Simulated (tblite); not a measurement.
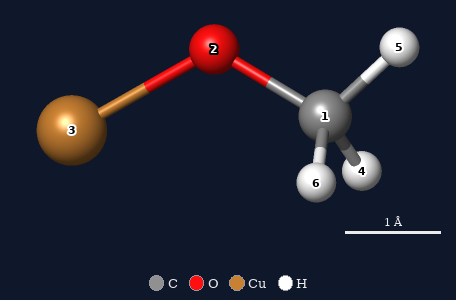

*The input geometry (ball-and-stick view, seen at a tilt; atoms are numbered from 1 in the order of the input). Sticks mark near contacts.*

# Energy and gradient calculation, with input and output: CH3CuO

CH3CuO, multiplicity 3, computed with GFN2-xTB, U-SCC (tblite 0.8.0).

The geometry is that of the parent species in another charge or spin state. The geometry comes from this level: PBE0-D4/def2-TZVP.

### Input file (calc.py)
```python
import json
import numpy as np
from tblite.interface import Calculator

symbols = ["C", "O", "Cu", "H", "H", "H"]
numbers = np.array([6, 8, 29, 1, 1, 1])
positions = np.array([  # bohr
    [0.849243, -0.359993, 0.022677],
    [-0.803512, 1.517450, -0.787449],
    [-4.100328, 1.384413, -0.034582],
    [0.401945, -2.250286, -0.724899],
    [2.756355, 0.116218, -0.656680],
    [0.976044, -0.528934, 2.093439],
])

calc = Calculator("GFN2-xTB", numbers, positions, charge=0, uhf=2)
calc.set("accuracy", 0.1)
calc.add("spin-polarization", 1.0)
sp = calc.singlepoint()

print(f"Total energy: {sp.get('energy') * 627.5095:.8f} kcal/mol")
eps = np.atleast_2d(sp.get("orbital-energies")) * 27.211386
occ = np.atleast_2d(sp.get("orbital-occupations"))
filled = occ.sum(axis=0) if eps.shape[0] == 1 else occ[0]
homo = np.nonzero(filled > 0.5)[0].max()
print(f"HOMO {eps[0, homo]:.4f} eV")
if homo + 1 < eps.shape[1]:
    print(f"LUMO {eps[0, homo + 1]:.4f} eV, gap {eps[0, homo + 1] - eps[0, homo]:.4f} eV")
mu = sp.get("dipole") * 2.541746
print(f"Dipole moment: {np.linalg.norm(mu):.4f} D, components " + " ".join(f"{c:.4f}" for c in mu))
q = sp.get("charges")
g = sp.get("gradient")
print("atom     charge      dE/dx        dE/dy        dE/dz   (Eh/bohr)")
for i, s in enumerate(symbols):
    print(f"{s:<2}{i + 1:<3} {q[i]:9.4f} {g[i, 0]:12.7f} {g[i, 1]:12.7f} {g[i, 2]:12.7f}")
print(f"gradient norm {np.linalg.norm(g):.6f} Eh/bohr")
out = {k: np.asarray(sp.get(k)).tolist() for k in ("energy", "gradient", "charges", "dipole", "orbital-energies", "orbital-occupations")}
out.update(symbols=symbols, positions=(positions * 0.529177210903).tolist())
json.dump(out, open("results.json", "w"))
```

Run on 1 thread of Intel Xeon @ 2.70GHz, 189 GiB of memory available, shared host.

Command:
```bash
python calc.py
```

### Output
```
------------------------------------------------------------
  cycle        total energy    energy error   density error
------------------------------------------------------------
      1     -11.33738675704  -1.1394232E+01   2.6577560E-01
      2     -11.44829915787  -1.1091240E-01   1.4443399E-01
      3     -11.41507142949   3.3227728E-02   1.1712692E-01
      4     -11.42534311448  -1.0271685E-02   9.4566020E-02
      5     -11.45587045716  -3.0527343E-02   3.5815107E-02
      6     -11.44574571801   1.0124739E-02   4.8626582E-02
      7     -11.44243898432   3.3067337E-03   5.4471352E-02
      8     -11.44653232267  -4.0933384E-03   4.6863368E-02
      9     -11.45256669112  -6.0343684E-03   3.4335054E-02
     10     -11.45543063032  -2.8639392E-03   2.1904197E-02
     11     -11.45777209094  -2.3414606E-03   4.5441845E-03
     12     -11.45760289003   1.6920090E-04   7.2465217E-03
     13     -11.45782253809  -2.1964806E-04   2.4802925E-03
     14     -11.45783993229  -1.7394200E-05   2.0930812E-03
     15     -11.45780842253   3.1509763E-05   3.2603200E-03
     16     -11.45784703208  -3.8609547E-05   7.3057355E-04
     17     -11.45784736215  -3.3007146E-07   4.1924576E-04
     18     -11.45784678026   5.8188981E-07   6.1542832E-04
     19     -11.45784748622  -7.0596425E-07   2.1831951E-04
     20     -11.45784752371  -3.7483600E-08   2.0263157E-04
     21     -11.45784741723   1.0647308E-07   2.5535738E-04
     22     -11.45784755688  -1.3965124E-07   4.3629169E-05
     23     -11.45784755708  -1.9737278E-10   3.1624816E-05
     24     -11.45784755891  -1.8288784E-09   6.3499535E-06
     25     -11.45784755884   6.5966788E-11   8.3600262E-06
     26     -11.45784755894  -9.2414965E-11   2.0523753E-06
     27     -11.45784755895  -8.3808516E-12   9.1358665E-07
------------------------------------------------------------

 total:                                   0.013 sec
Total energy: -7189.90819279 kcal/mol
HOMO -8.4270 eV
LUMO -3.6669 eV, gap 4.7601 eV
Dipole moment: 2.4517 D, components 2.1627 -1.1278 0.2484
atom     charge      dE/dx        dE/dy        dE/dz   (Eh/bohr)
C 1      0.0709   -0.0035732   -0.0049745    0.0037376
O 2     -0.3682    0.0128932    0.0168559   -0.0129252
Cu3      0.1518   -0.0171054   -0.0037539    0.0057775
H 4      0.0410    0.0035044   -0.0025850    0.0020490
H 5      0.0636    0.0011146   -0.0019299    0.0009506
H 6      0.0410    0.0031665   -0.0036127    0.0004105
gradient norm 0.032577 Eh/bohr
```

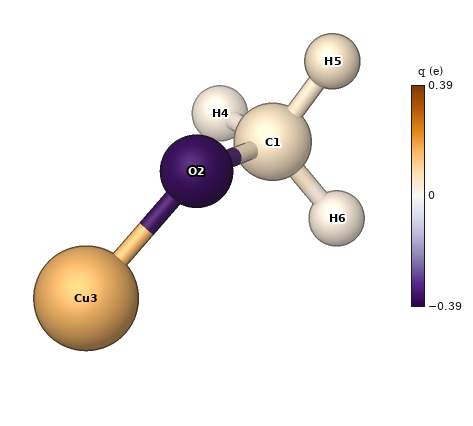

*Mulliken charges, as the colour of each atom (ball-and-stick view, seen at a tilt; atoms are numbered from 1 in the order of the input).*

By element: C +0.07, O −0.37, Cu +0.15 and H +0.04 to +0.06 e.

### Results in brief

| quantity | value |
| --- | --- |
| outcome | converged |
| total energy | −11.457848 hartree |
| basis functions | 20 |
| largest force | 1.278 eV/Å |
| dipole moment | 2.45 D |
| peak memory | 0.067 GiB |

Timing: the tblite run behind this (6 atoms in its input) took 0.29 s of wall time on one thread of Intel Xeon at 2.7 GHz. The machine was shared with other jobs, which can slow a run.
